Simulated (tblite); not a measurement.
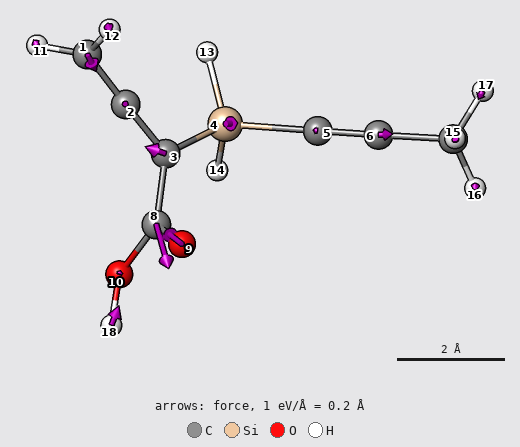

Starting geometry of C7H8O2Si with the computed forces as purple arrows. The picture is a ball-and-stick view, seen face on.

Theory: tblite 0.8.0, GFN2-xTB geometry optimisation, gas phase. 

> Is this structure relaxed? If not, where do the atoms go?

It isn't relaxed: the largest force vector, on a C atom, is 6.03 eV/Å. The final displacements have little in common with the starting forces (cosine between the two patterns 0.19). The atom that moves furthest after the best rigid fit is an H atom (1.83 Å). By element the largest moves are H 1.83 Å, O 1.62 Å, C 0.36 Å, Si 0.16 Å. Some distances before and after: C–Si 1.815 → 1.900 Å, C–O 1.276 → 1.206 Å, H–O 1.015 → 0.969 Å, C–O 1.383 → 1.349 Å. Among the angles between lasting bonds that change: C–O–H 124.2° → 110.3°, H–C–H 129.3° → 116.6°, Si–C–C 127.5° → 115.4°. Among other motions, groups turn about C–C by about 70°. After 205 geometry steps the energy has fallen by 0.934 eV. The run took 1.6 s on 1 thread of Arm Neoverse V2 (shared host).
